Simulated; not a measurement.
**Molecular dynamics, with input and output: GeH₅ClO (part 1 of 4)**

System: GeH₅ClO.
Method: RKS PBE0/def2-SVP.

It belongs to a series of runs on one base structure; here: dynamics from the highest image of the converged band. Figures and captions count atoms from 1; the log counts them from 0 in places.

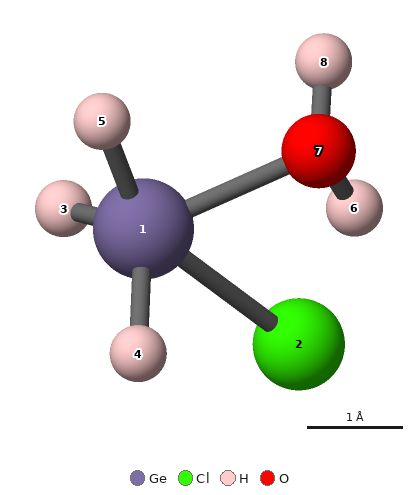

Fig. 1: The structure as given in the input (ball-and-stick view, seen at a tilt; atoms are numbered from 1 in the order of the input). Sticks mark near contacts. Bond lengths as drawn: Cl–Ge 2.62 Å, Ge–H 1.53 to 1.56 Å, Ge–O 2.02 Å and H–O 0.97 to 1.03 Å.

Input file:
```yaml
crystal:
  periodic: [false, false, false]
  atoms:
    - { symbol: Ge, position_ang: [-0.709653, -0.452254, -0.06482] }
    - { symbol: Cl, position_ang: [1.794914, -1.169743, -0.366082] }
    - { symbol: H, position_ang: [-0.804741, -0.779464, -1.556527] }
    - { symbol: H, position_ang: [-0.806245, -1.546349, 0.993591] }
    - { symbol: H, position_ang: [-1.869398, 0.555971, 0.21136] }
    - { symbol: H, position_ang: [1.396718, 0.509182, 0.232359] }
    - { symbol: O, position_ang: [0.543364, 1.021753, 0.512661] }
    - { symbol: H, position_ang: [0.454943, 1.860804, 0.037559] }
basis:
  gaussian: { orbitals: def2-SVP }
hamiltonian:
  xc: pbe0
md:
  timestep: 0.5
  n_steps: 200
  ensemble: nve
  temperature: 300.0
  initial_velocities: maxwell_boltzmann
  seed: 7735
```

Launched with:
```bash
dft run input.yaml --threads 2 --pin off --max-ram 3072MiB --backend cpu --events-out ev --progress --plain --runs-dir out
```

The program's output:
```
Engine: dft, x86_64-unknown-linux-gnu
Functional definition: PBE0
  parameter a = 0.25
  parameter kappa = 0.804
  parameter beta = 0.06672455060314922
  exchange = (1 - a)*pbe_x(kappa = kappa, mu = beta*pi^2/3) + a*exact_x
  correlation = pbe_c(beta = beta)
929 factors; integrals over basis functions are off by at most 3.2e-4 eV
mean field evaluation 1: about -71140.4709 eV, gradient 4.0e1 eV
mean field evaluation 2: about -71137.8723 eV, gradient 5.6e1 eV
mean field evaluation 4: about -71143.1086 eV, gradient 1.7e0 eV
mean field evaluation 8: about -71143.1270 eV, gradient 1.0e-1 eV
mean field -71143.12704069 eV, -2614.4616962020 hartree, gradient 2.2e-5 eV, S^2 0.000000; 0 other end points of the search recorded, 0 dependent functions left out
the calculation of the forces begins
reference -71143.12706429 eV, -2614.4616970693 hartree; 31, 31 occupied and 58, 58 virtual orbitals, 929 factors
md step     0: t =     0.00 fs  T =   300.0 K  F+E_penalty+E_count = -71143.12704069 eV  E_kin = 0.232668 eV  conserved = -71142.89437270 eV  (25 SCF iters)
these checks for a lower state are left out or cut short: starts, cluster_reference, orbital_swaps, neighbouring_geometries, increment
929 factors; integrals over basis functions are off by at most 3.2e-4 eV
mean field evaluation 16: about -71143.1066 eV, gradient 1.1e0 eV
mean field -71143.12135179 eV, -2614.4614871386 hartree, gradient 1.2e-5 eV, S^2 0.000000; 0 other end points of the search recorded, 0 dependent functions left out
the calculation of the forces begins
reference -71143.12137538 eV, -2614.4614880055 hartree; 31, 31 occupied and 58, 58 virtual orbitals, 929 factors
md step     1: t =     0.50 fs  T =   292.8 K  F+E_penalty+E_count = -71143.12135179 eV  E_kin = 0.227068 eV  conserved = -71142.89428363 eV  (30 SCF iters)
[... from here on the SCF iterations and repeated set-up lines of each step are left out, up to the last step ...]
md step     2: t =     1.00 fs  T =   272.7 K  F+E_penalty+E_count = -71143.10561573 eV  E_kin = 0.211533 eV  conserved = -71142.89408303 eV  (30 SCF iters)
md step     3: t =     1.50 fs  T =   243.9 K  F+E_penalty+E_count = -71143.08295076 eV  E_kin = 0.189127 eV  conserved = -71142.89382347 eV  (29 SCF iters)
md step     4: t =     2.00 fs  T =   211.3 K  F+E_penalty+E_count = -71143.05744773 eV  E_kin = 0.163889 eV  conserved = -71142.89355858 eV  (29 SCF iters)
md step     5: t =     2.50 fs  T =   180.5 K  F+E_penalty+E_count = -71143.03330597 eV  E_kin = 0.139971 eV  conserved = -71142.89333484 eV  (30 SCF iters)
md step     6: t =     3.00 fs  T =   155.9 K  F+E_penalty+E_count = -71143.01408114 eV  E_kin = 0.120895 eV  conserved = -71142.89318568 eV  (23 SCF iters)
md step     7: t =     3.50 fs  T =   140.6 K  F+E_penalty+E_count = -71143.00214581 eV  E_kin = 0.109018 eV  conserved = -71142.89312748 eV  (23 SCF iters)
md step     8: t =     4.00 fs  T =   135.7 K  F+E_penalty+E_count = -71142.99842834 eV  E_kin = 0.105270 eV  conserved = -71142.89315792 eV  (23 SCF iters)
md step     9: t =     4.50 fs  T =   140.8 K  F+E_penalty+E_count = -71143.00245022 eV  E_kin = 0.109191 eV  conserved = -71142.89325903 eV  (23 SCF iters)
md step    10: t =     5.00 fs  T =   153.7 K  F+E_penalty+E_count = -71143.01260641 eV  E_kin = 0.119200 eV  conserved = -71142.89340653 eV  (29 SCF iters)
md step    11: t =     5.50 fs  T =   171.5 K  F+E_penalty+E_count = -71143.02654948 eV  E_kin = 0.132970 eV  conserved = -71142.89357928 eV  (29 SCF iters)
md step    12: t =     6.00 fs  T =   190.5 K  F+E_penalty+E_count = -71143.04152514 eV  E_kin = 0.147760 eV  conserved = -71142.89376469 eV  (30 SCF iters)
md step    13: t =     6.50 fs  T =   207.1 K  F+E_penalty+E_count = -71143.05459286 eV  E_kin = 0.160642 eV  conserved = -71142.89395129 eV  (29 SCF iters)
md step    14: t =     7.00 fs  T =   217.5 K  F+E_penalty+E_count = -71143.06283842 eV  E_kin = 0.168723 eV  conserved = -71142.89411557 eV  (29 SCF iters)
md step    15: t =     7.50 fs  T =   218.6 K  F+E_penalty+E_count = -71143.06377241 eV  E_kin = 0.169559 eV  conserved = -71142.89421354 eV  (29 SCF iters)
md step    16: t =     8.00 fs  T =   208.6 K  F+E_penalty+E_count = -71143.05600532 eV  E_kin = 0.161810 eV  conserved = -71142.89419545 eV  (30 SCF iters)
md step    17: t =     8.50 fs  T =   188.2 K  F+E_penalty+E_count = -71143.03998583 eV  E_kin = 0.145950 eV  conserved = -71142.89403558 eV  (29 SCF iters)
md step    18: t =     9.00 fs  T =   160.6 K  F+E_penalty+E_count = -71143.01834623 eV  E_kin = 0.124584 eV  conserved = -71142.89376191 eV  (27 SCF iters)
md step    19: t =     9.50 fs  T =   131.5 K  F+E_penalty+E_count = -71142.99543803 eV  E_kin = 0.101980 eV  conserved = -71142.89345808 eV  (30 SCF iters)
md step    20: t =    10.00 fs  T =   106.8 K  F+E_penalty+E_count = -71142.97605108 eV  E_kin = 0.082827 eV  conserved = -71142.89322444 eV  (23 SCF iters)
md step    21: t =    10.50 fs  T =    91.2 K  F+E_penalty+E_count = -71142.96386246 eV  E_kin = 0.070731 eV  conserved = -71142.89313132 eV  (23 SCF iters)
md step    22: t =    11.00 fs  T =    86.6 K  F+E_penalty+E_count = -71142.96036640 eV  E_kin = 0.067182 eV  conserved = -71142.89318461 eV  (23 SCF iters)
md step    23: t =    11.50 fs  T =    92.1 K  F+E_penalty+E_count = -71142.96476090 eV  E_kin = 0.071425 eV  conserved = -71142.89333541 eV  (25 SCF iters)
md step    24: t =    12.00 fs  T =   104.6 K  F+E_penalty+E_count = -71142.97466014 eV  E_kin = 0.081143 eV  conserved = -71142.89351745 eV  (30 SCF iters)
md step    25: t =    12.50 fs  T =   120.5 K  F+E_penalty+E_count = -71142.98711784 eV  E_kin = 0.093442 eV  conserved = -71142.89367577 eV  (30 SCF iters)
md step    26: t =    13.00 fs  T =   136.3 K  F+E_penalty+E_count = -71142.99950429 eV  E_kin = 0.105724 eV  conserved = -71142.89378010 eV  (30 SCF iters)
md step    27: t =    13.50 fs  T =   149.8 K  F+E_penalty+E_count = -71143.01002395 eV  E_kin = 0.116201 eV  conserved = -71142.89382280 eV  (31 SCF iters)
md step    28: t =    14.00 fs  T =   159.9 K  F+E_penalty+E_count = -71143.01786316 eV  E_kin = 0.124048 eV  conserved = -71142.89381511 eV  (30 SCF iters)
md step    29: t =    14.50 fs  T =   166.6 K  F+E_penalty+E_count = -71143.02302317 eV  E_kin = 0.129243 eV  conserved = -71142.89378047 eV  (30 SCF iters)
md step    30: t =    15.00 fs  T =   170.5 K  F+E_penalty+E_count = -71143.02594848 eV  E_kin = 0.132201 eV  conserved = -71142.89374756 eV  (29 SCF iters)
md step    31: t =    15.50 fs  T =   172.0 K  F+E_penalty+E_count = -71143.02710789 eV  E_kin = 0.133377 eV  conserved = -71142.89373116 eV  (30 SCF iters)
md step    32: t =    16.00 fs  T =   171.5 K  F+E_penalty+E_count = -71143.02674532 eV  E_kin = 0.133015 eV  conserved = -71142.89373039 eV  (31 SCF iters)
md step    33: t =    16.50 fs  T =   169.1 K  F+E_penalty+E_count = -71143.02488710 eV  E_kin = 0.131157 eV  conserved = -71142.89373019 eV  (30 SCF iters)
md step    34: t =    17.00 fs  T =   164.8 K  F+E_penalty+E_count = -71143.02155515 eV  E_kin = 0.127839 eV  conserved = -71142.89371651 eV  (30 SCF iters)
md step    35: t =    17.50 fs  T =   159.0 K  F+E_penalty+E_count = -71143.01698844 eV  E_kin = 0.123303 eV  conserved = -71142.89368498 eV  (30 SCF iters)
md step    36: t =    18.00 fs  T =   152.2 K  F+E_penalty+E_count = -71143.01171075 eV  E_kin = 0.118065 eV  conserved = -71142.89364552 eV  (29 SCF iters)
md step    37: t =    18.50 fs  T =   145.4 K  F+E_penalty+E_count = -71143.00639414 eV  E_kin = 0.112780 eV  conserved = -71142.89361389 eV  (27 SCF iters)
md step    38: t =    19.00 fs  T =   139.3 K  F+E_penalty+E_count = -71143.00162866 eV  E_kin = 0.108028 eV  conserved = -71142.89360039 eV  (30 SCF iters)
md step    39: t =    19.50 fs  T =   134.3 K  F+E_penalty+E_count = -71142.99777328 eV  E_kin = 0.104174 eV  conserved = -71142.89359964 eV  (30 SCF iters)
md step    40: t =    20.00 fs  T =   130.8 K  F+E_penalty+E_count = -71142.99502420 eV  E_kin = 0.101431 eV  conserved = -71142.89359335 eV  (30 SCF iters)
md step    41: t =    20.50 fs  T =   129.1 K  F+E_penalty+E_count = -71142.99366436 eV  E_kin = 0.100099 eV  conserved = -71142.89356529 eV  (31 SCF iters)
md step    42: t =    21.00 fs  T =   129.9 K  F+E_penalty+E_count = -71142.99426387 eV  E_kin = 0.100740 eV  conserved = -71142.89352339 eV  (31 SCF iters)
md step    43: t =    21.50 fs  T =   134.1 K  F+E_penalty+E_count = -71142.99752912 eV  E_kin = 0.104024 eV  conserved = -71142.89350514 eV  (30 SCF iters)
md step    44: t =    22.00 fs  T =   142.1 K  F+E_penalty+E_count = -71143.00373318 eV  E_kin = 0.110178 eV  conserved = -71142.89355496 eV  (31 SCF iters)
md step    45: t =    22.50 fs  T =   152.6 K  F+E_penalty+E_count = -71143.01207432 eV  E_kin = 0.118389 eV  conserved = -71142.89368535 eV  (31 SCF iters)
md step    46: t =    23.00 fs  T =   163.3 K  F+E_penalty+E_count = -71143.02051185 eV  E_kin = 0.126653 eV  conserved = -71142.89385873 eV  (31 SCF iters)
md step    47: t =    23.50 fs  T =   170.6 K  F+E_penalty+E_count = -71143.02631889 eV  E_kin = 0.132308 eV  conserved = -71142.89401109 eV  (31 SCF iters)
md step    48: t =    24.00 fs  T =   171.4 K  F+E_penalty+E_count = -71143.02703787 eV  E_kin = 0.132949 eV  conserved = -71142.89408877 eV  (29 SCF iters)
md step    49: t =    24.50 fs  T =   164.1 K  F+E_penalty+E_count = -71143.02131159 eV  E_kin = 0.127244 eV  conserved = -71142.89406764 eV  (30 SCF iters)
md step    50: t =    25.00 fs  T =   148.7 K  F+E_penalty+E_count = -71143.00929037 eV  E_kin = 0.115339 eV  conserved = -71142.89395152 eV  (29 SCF iters)
md step    51: t =    25.50 fs  T =   127.5 K  F+E_penalty+E_count = -71142.99261535 eV  E_kin = 0.098850 eV  conserved = -71142.89376487 eV  (29 SCF iters)
md step    52: t =    26.00 fs  T =   103.8 K  F+E_penalty+E_count = -71142.97407741 eV  E_kin = 0.080534 eV  conserved = -71142.89354325 eV  (29 SCF iters)
md step    53: t =    26.50 fs  T =    82.2 K  F+E_penalty+E_count = -71142.95705107 eV  E_kin = 0.063718 eV  conserved = -71142.89333264 eV  (29 SCF iters)
md step    54: t =    27.00 fs  T =    66.5 K  F+E_penalty+E_count = -71142.94478593 eV  E_kin = 0.051610 eV  conserved = -71142.89317624 eV  (30 SCF iters)
md step    55: t =    27.50 fs  T =    60.1 K  F+E_penalty+E_count = -71142.93972244 eV  E_kin = 0.046618 eV  conserved = -71142.89310407 eV  (24 SCF iters)
md step    56: t =    28.00 fs  T =    64.3 K  F+E_penalty+E_count = -71142.94299528 eV  E_kin = 0.049868 eV  conserved = -71142.89312774 eV  (26 SCF iters)
md step    57: t =    28.50 fs  T =    78.6 K  F+E_penalty+E_count = -71142.95423067 eV  E_kin = 0.060992 eV  conserved = -71142.89323897 eV  (23 SCF iters)
md step    58: t =    29.00 fs  T =   100.9 K  F+E_penalty+E_count = -71142.97166217 eV  E_kin = 0.078249 eV  conserved = -71142.89341288 eV  (23 SCF iters)
md step    59: t =    29.50 fs  T =   127.5 K  F+E_penalty+E_count = -71142.99251700 eV  E_kin = 0.098903 eV  conserved = -71142.89361389 eV  (31 SCF iters)
md step    60: t =    30.00 fs  T =   154.4 K  F+E_penalty+E_count = -71143.01358522 eV  E_kin = 0.119782 eV  conserved = -71142.89380284 eV  (30 SCF iters)
md step    61: t =    30.50 fs  T =   177.8 K  F+E_penalty+E_count = -71143.03185788 eV  E_kin = 0.137914 eV  conserved = -71142.89394414 eV  (30 SCF iters)
md step    62: t =    31.00 fs  T =   194.8 K  F+E_penalty+E_count = -71143.04509745 eV  E_kin = 0.151083 eV  conserved = -71142.89401423 eV  (29 SCF iters)
md step    63: t =    31.50 fs  T =   204.0 K  F+E_penalty+E_count = -71143.05219717 eV  E_kin = 0.158184 eV  conserved = -71142.89401270 eV  (29 SCF iters)
md step    64: t =    32.00 fs  T =   205.3 K  F+E_penalty+E_count = -71143.05321377 eV  E_kin = 0.159259 eV  conserved = -71142.89395459 eV  (29 SCF iters)
md step    65: t =    32.50 fs  T =   200.2 K  F+E_penalty+E_count = -71143.04912512 eV  E_kin = 0.155263 eV  conserved = -71142.89386182 eV  (28 SCF iters)
md step    66: t =    33.00 fs  T =   190.5 K  F+E_penalty+E_count = -71143.04147680 eV  E_kin = 0.147726 eV  conserved = -71142.89375115 eV  (28 SCF iters)
md step    67: t =    33.50 fs  T =   178.6 K  F+E_penalty+E_count = -71143.03211140 eV  E_kin = 0.138482 eV  conserved = -71142.89362930 eV  (28 SCF iters)
md step    68: t =    34.00 fs  T =   167.0 K  F+E_penalty+E_count = -71143.02303649 eV  E_kin = 0.129534 eV  conserved = -71142.89350264 eV  (28 SCF iters)
md step    69: t =    34.50 fs  T =   158.5 K  F+E_penalty+E_count = -71143.01630475 eV  E_kin = 0.122918 eV  conserved = -71142.89338711 eV  (29 SCF iters)
md step    70: t =    35.00 fs  T =   155.3 K  F+E_penalty+E_count = -71143.01376479 eV  E_kin = 0.120457 eV  conserved = -71142.89330738 eV  (29 SCF iters)
md step    71: t =    35.50 fs  T =   159.1 K  F+E_penalty+E_count = -71143.01668627 eV  E_kin = 0.123400 eV  conserved = -71142.89328586 eV  (29 SCF iters)
md step    72: t =    36.00 fs  T =   170.3 K  F+E_penalty+E_count = -71143.02540682 eV  E_kin = 0.132073 eV  conserved = -71142.89333364 eV  (29 SCF iters)
md step    73: t =    36.50 fs  T =   187.9 K  F+E_penalty+E_count = -71143.03915059 eV  E_kin = 0.145704 eV  conserved = -71142.89344624 eV  (26 SCF iters)
md step    74: t =    37.00 fs  T =   209.5 K  F+E_penalty+E_count = -71143.05608698 eV  E_kin = 0.162482 eV  conserved = -71142.89360528 eV  (26 SCF iters)
md step    75: t =    37.50 fs  T =   231.9 K  F+E_penalty+E_count = -71143.07361492 eV  E_kin = 0.179833 eV  conserved = -71142.89378212 eV  (25 SCF iters)
md step    76: t =    38.00 fs  T =   251.3 K  F+E_penalty+E_count = -71143.08882545 eV  E_kin = 0.194884 eV  conserved = -71142.89394118 eV  (26 SCF iters)
md step    77: t =    38.50 fs  T =   264.4 K  F+E_penalty+E_count = -71143.09907967 eV  E_kin = 0.205035 eV  conserved = -71142.89404451 eV  (26 SCF iters)
md step    78: t =    39.00 fs  T =   268.9 K  F+E_penalty+E_count = -71143.10260951 eV  E_kin = 0.208546 eV  conserved = -71142.89406305 eV  (26 SCF iters)
md step    79: t =    39.50 fs  T =   264.3 K  F+E_penalty+E_count = -71143.09898685 eV  E_kin = 0.205001 eV  conserved = -71142.89398569 eV  (24 SCF iters)
md step    80: t =    40.00 fs  T =   252.0 K  F+E_penalty+E_count = -71143.08929582 eV  E_kin = 0.195467 eV  conserved = -71142.89382863 eV  (24 SCF iters)
md step    81: t =    40.50 fs  T =   235.0 K  F+E_penalty+E_count = -71143.07587983 eV  E_kin = 0.182246 eV  conserved = -71142.89363404 eV  (24 SCF iters)
md step    82: t =    41.00 fs  T =   216.9 K  F+E_penalty+E_count = -71143.06168784 eV  E_kin = 0.168231 eV  conserved = -71142.89345654 eV  (24 SCF iters)
md step    83: t =    41.50 fs  T =   201.3 K  F+E_penalty+E_count = -71143.04943719 eV  E_kin = 0.156097 eV  conserved = -71142.89334019 eV  (24 SCF iters)
md step    84: t =    42.00 fs  T =   190.4 K  F+E_penalty+E_count = -71143.04093435 eV  E_kin = 0.147633 eV  conserved = -71142.89330145 eV  (23 SCF iters)
md step    85: t =    42.50 fs  T =   185.0 K  F+E_penalty+E_count = -71143.03681730 eV  E_kin = 0.143493 eV  conserved = -71142.89332408 eV  (24 SCF iters)
md step    86: t =    43.00 fs  T =   184.9 K  F+E_penalty+E_count = -71143.03676527 eV  E_kin = 0.143387 eV  conserved = -71142.89337865 eV  (25 SCF iters)
md step    87: t =    43.50 fs  T =   188.9 K  F+E_penalty+E_count = -71143.03995700 eV  E_kin = 0.146522 eV  conserved = -71142.89343528 eV  (25 SCF iters)
md step    88: t =    44.00 fs  T =   196.0 K  F+E_penalty+E_count = -71143.04552169 eV  E_kin = 0.152044 eV  conserved = -71142.89347810 eV  (25 SCF iters)
md step    89: t =    44.50 fs  T =   205.4 K  F+E_penalty+E_count = -71143.05278350 eV  E_kin = 0.159277 eV  conserved = -71142.89350689 eV  (25 SCF iters)
md step    90: t =    45.00 fs  T =   216.3 K  F+E_penalty+E_count = -71143.06126793 eV  E_kin = 0.167736 eV  conserved = -71142.89353185 eV  (25 SCF iters)
md step    91: t =    45.50 fs  T =   228.2 K  F+E_penalty+E_count = -71143.07054955 eV  E_kin = 0.176984 eV  conserved = -71142.89356517 eV  (25 SCF iters)
md step    92: t =    46.00 fs  T =   240.4 K  F+E_penalty+E_count = -71143.08006840 eV  E_kin = 0.186454 eV  conserved = -71142.89361407 eV  (25 SCF iters)
md step    93: t =    46.50 fs  T =   251.9 K  F+E_penalty+E_count = -71143.08902723 eV  E_kin = 0.195352 eV  conserved = -71142.89367488 eV  (25 SCF iters)
md step    94: t =    47.00 fs  T =   261.4 K  F+E_penalty+E_count = -71143.09644868 eV  E_kin = 0.202712 eV  conserved = -71142.89373636 eV  (24 SCF iters)
md step    95: t =    47.50 fs  T =   267.7 K  F+E_penalty+E_count = -71143.10138497 eV  E_kin = 0.207607 eV  conserved = -71142.89377793 eV  (24 SCF iters)
md step    96: t =    48.00 fs  T =   270.1 K  F+E_penalty+E_count = -71143.10323251 eV  E_kin = 0.209452 eV  conserved = -71142.89378081 eV  (24 SCF iters)
md step    97: t =    48.50 fs  T =   268.5 K  F+E_penalty+E_count = -71143.10200937 eV  E_kin = 0.208271 eV  conserved = -71142.89373827 eV  (24 SCF iters)
md step    98: t =    49.00 fs  T =   264.0 K  F+E_penalty+E_count = -71143.09844765 eV  E_kin = 0.204786 eV  conserved = -71142.89366126 eV  (24 SCF iters)
md step    99: t =    49.50 fs  T =   258.2 K  F+E_penalty+E_count = -71143.09381687 eV  E_kin = 0.200243 eV  conserved = -71142.89357420 eV  (24 SCF iters)
md step   100: t =    50.00 fs  T =   252.8 K  F+E_penalty+E_count = -71143.08953737 eV  E_kin = 0.196034 eV  conserved = -71142.89350359 eV  (24 SCF iters)
md step   101: t =    50.50 fs  T =   249.2 K  F+E_penalty+E_count = -71143.08676556 eV  E_kin = 0.193300 eV  conserved = -71142.89346523 eV  (24 SCF iters)
md step   102: t =    51.00 fs  T =   248.4 K  F+E_penalty+E_count = -71143.08614476 eV  E_kin = 0.192684 eV  conserved = -71142.89346055 eV  (24 SCF iters)
md step   103: t =    51.50 fs  T =   250.5 K  F+E_penalty+E_count = -71143.08778442 eV  E_kin = 0.194304 eV  conserved = -71142.89348058 eV  (24 SCF iters)
md step   104: t =    52.00 fs  T =   255.1 K  F+E_penalty+E_count = -71143.09139239 eV  E_kin = 0.197875 eV  conserved = -71142.89351689 eV  (23 SCF iters)
md step   105: t =    52.50 fs  T =   261.6 K  F+E_penalty+E_count = -71143.09642260 eV  E_kin = 0.202859 eV  conserved = -71142.89356321 eV  (22 SCF iters)
md step   106: t =    53.00 fs  T =   268.9 K  F+E_penalty+E_count = -71143.10218078 eV  E_kin = 0.208567 eV  conserved = -71142.89361411 eV  (23 SCF iters)
```

The PBE0/def2-SVP dynamics run behind this (8 atoms in its input) took 4.9 min of wall time on 2 threads of Intel Xeon Platinum 8488C (Sapphire Rapids), with a peak memory of 0.21 GiB. The host was shared, so the time is rough. The program was a development build.
